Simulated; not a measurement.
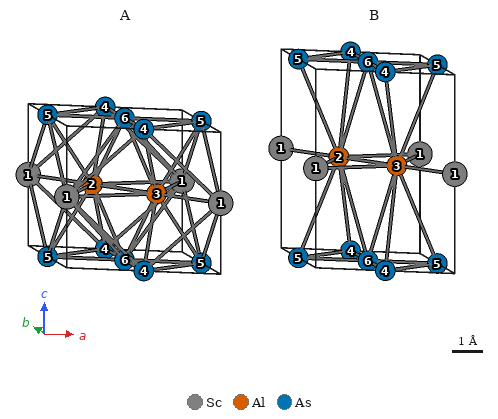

Two geometries of solid ScAl$_{2}$As$_{3}$ (a generated structure, set up in P6/mmm) (coarse preliminary run), drawn at one scale. One is the start of a relaxation, the other its converged end. The picture is a ball-and-stick view of the cell of the calculation, seen slightly off an axis.

All numbers below come from an electronic-structure code, DFT PBE, scalar-relativistic, plane waves, PAW. (plane-wave cutoff 420 eV; k-point mesh 6 × 6 × 4; occupations gaussian; smearing width 0.1 eV; no spin polarisation; cell and atoms relaxed; force threshold 0.04 eV/Å; at most 70 steps)

Question: Which one is relaxed?

Answer: Structure A is the relaxed one. No atom moves by more than 0.005 Å relative to the cell. The drawn cell changes as follows: a = b 4.896 → 5.420 Å (+10.7 %), c 6.801 → 4.855 Å (−28.6 %); the volume changes by −12.5 %. Among the contacts that change: Al2–As4 3.682 → 2.888 Å, Sc1–As4 4.190 → 3.638 Å, Sc1–Al2 2.827 → 3.129 Å, Al2–Al3 2.827 → 3.129 Å. The space group stays P6/mmm (No. 191). After 8 accepted moves (9 points after the start) the energy has fallen by 2.897 eV per cell of the calculation. All forces vanish by symmetry, so only the cell relaxes. The pressure goes from 3.87 to −0.01 GPa. At 1 point the geometry stayed and the basis and grid were re-selected for the new cell (energy shift of 7.9 meV per cell of the calculation at most each time).

The PBE cell relaxation behind this (6 atoms in its input) took 79 s of wall time on one thread of Arm Neoverse V2, with a peak memory of 0.45 GiB. Launch command: `dft run input.yaml --threads 1 --pin off --max-ram 2560MiB --backend cpu --events-out ev --progress --plain --runs-dir out`. The host was shared, so the time is rough. The program was a development build.
